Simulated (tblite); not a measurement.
# C6H14N2Si: the cost of one run

Computed with tblite 0.8.0 and PySCF 2.14.0, with density-fitted response routines of our own, on a single molecule in the gas phase. Atoms count from 0, in the outputs and in this text.

## Step 1: The molecule as given

23 atoms, charge 0, multiplicity 1; geometry from: force field or distance geometry start.

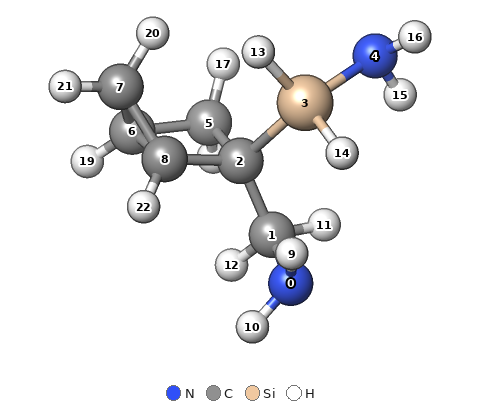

The starting geometry (nitrogen blue, carbon grey, silicon light orange, hydrogen white), atoms numbered.

## Step 2: Relaxing the molecule with GFN2-xTB

Job settings and geometry (Å):

```
{"job": {"kind": "relax", "xc": "GFN2-xTB", "basis": "xTB"}, "charge": 0, "multiplicity": 1}
N      2.500000     0.533800     0.527200
C      1.576500     0.355100    -0.567100
C      0.188900    -0.010100    -0.157400
Si    -0.651600     1.272200     0.894800
N     -1.298200     2.653700     0.039900
C     -0.584300    -0.442200    -1.397100
C     -0.629900    -1.830200    -0.827800
C     -1.439000    -1.940700     0.431700
C     -0.042800    -1.356800     0.458200
H      1.984000     0.615800     1.441300
H      3.164000    -0.261800     0.565700
H      1.537800     1.314700    -1.119200
H      1.996400    -0.431000    -1.229800
H     -1.667200     0.569800     1.717700
H      0.349800     1.771800     1.856400
H     -0.549600     3.001700    -0.593100
H     -1.520100     3.395000     0.742300
H     -1.580400    -0.025400    -1.522100
H      0.027000    -0.440600    -2.322900
H     -0.226200    -2.697600    -1.333500
H     -2.298400    -1.225300     0.489600
H     -1.590400    -2.926300     0.896700
H      0.748900    -1.868700     1.018700
```

On the command line:

```sh
$ OMP_NUM_THREADS=1 python probes_run.py task.json out
```

This one command runs all jobs of the session in turn.

Q: Estimate the wall time of this first job on 1 thread of Intel Xeon at 2.70GHz, shared host.

About 2.5 s.
